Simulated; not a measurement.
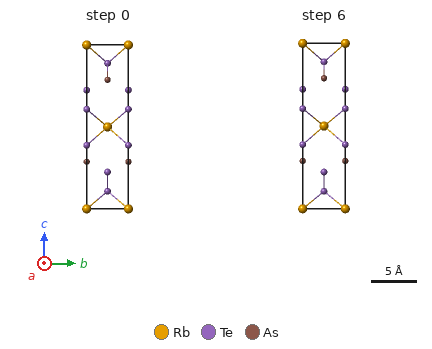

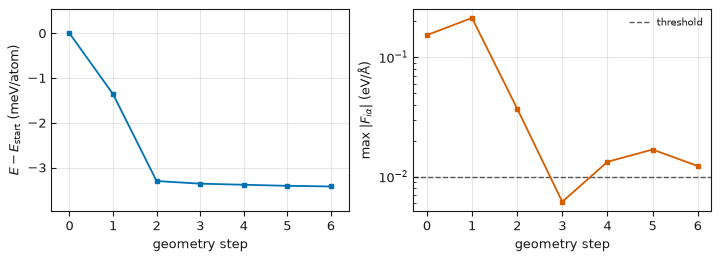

First and last geometry of a relaxation of solid RbTe$_{3}$As (built on the YAl3Ag-119 type type), with the history of the run. The picture is a ball-and-stick view of the conventional cell (2 times the calculation's cell), seen along the a axis. Lengths and directions refer to the drawn axes.

Theory: DFT, r2SCAN+rVV10, plane waves, PAW. (plane-wave cutoff 500 eV; k-point mesh 8 × 8 × 8; occupations fermi dirac; smearing width 0.03 eV; no spin polarisation; cell and atoms relaxed; force threshold 0.01 eV/Å; at most 120 steps)

Q: What do the curves and the structures tell?

A: The run was cut off at its time limit before the relaxation converged, so the last structure is only a point on the way. Over 6 geometry steps the energy falls by 3.4 meV per atom. Largest force component: 0.15 eV/Å at the start, 0.012 eV/Å at the end. Pressure: 0.73 GPa at the start and 0.01 GPa at the end. The largest move relative to the cell is that of the As atom, 0.042 Å along +c. By element the largest moves are As 0.042 Å, Te 0.033 Å, Rb 0.010 Å. Cell: a 3.899 → 3.896 Å (−0.1 %), b 4.675 → 4.775 Å (+2.1 %), c 18.373 → 18.547 Å (+0.9 %). Volume +3.0 %. Near-neighbour distances that change, for instance: Rb–Te 3.672 → 3.714 Å, Rb–Te 3.631 → 3.652 Å, Te–Te 2.901 → 2.912 Å, As–Te 2.690 → 2.679 Å. The space group stays Imm2 (No. 44). Cost: 12 min on 2 threads of Intel(R) Xeon(R) Platinum 8259CL CPU @ 2.50GHz (Skylake/Cascade Lake) (shared host), peak memory 1.5 GiB.
